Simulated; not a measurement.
# Electrostatic potential of Pd(210)

A slab of Pd(210) between vacuum on both sides (PBEsol, 18 × 14 k-points in the plane). The curve is the electrostatic potential energy of an electron, averaged over planes parallel to the surface; zero is the Fermi level.

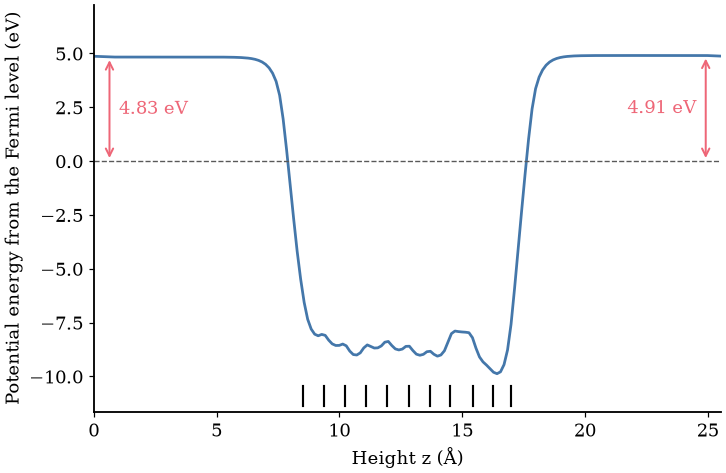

Away from the slab the potential is flat, and its height above the Fermi level is the work function: 4.91 eV on the upper face and 4.83 eV on the lower one. The difference of 0.08 eV is the step that the slab's dipole makes between its two sides. The ticks at the foot mark the 11 atomic layers, 8.5 Å from the first to the last. Near the lower face the layers keep the bulk's spacing, near the upper one they are relaxed. Near the atoms the curve depends on how their cores are smoothed; only its flat parts count here.

Unless a measurement is named, the values are calculated.

The run (SCF and DOS, PBEsol, Pd, 11 atoms, k-mesh 18×14×1, cutoff 420 eV) took 5.4 min on 4 threads of Arm Neoverse V2, shared host.
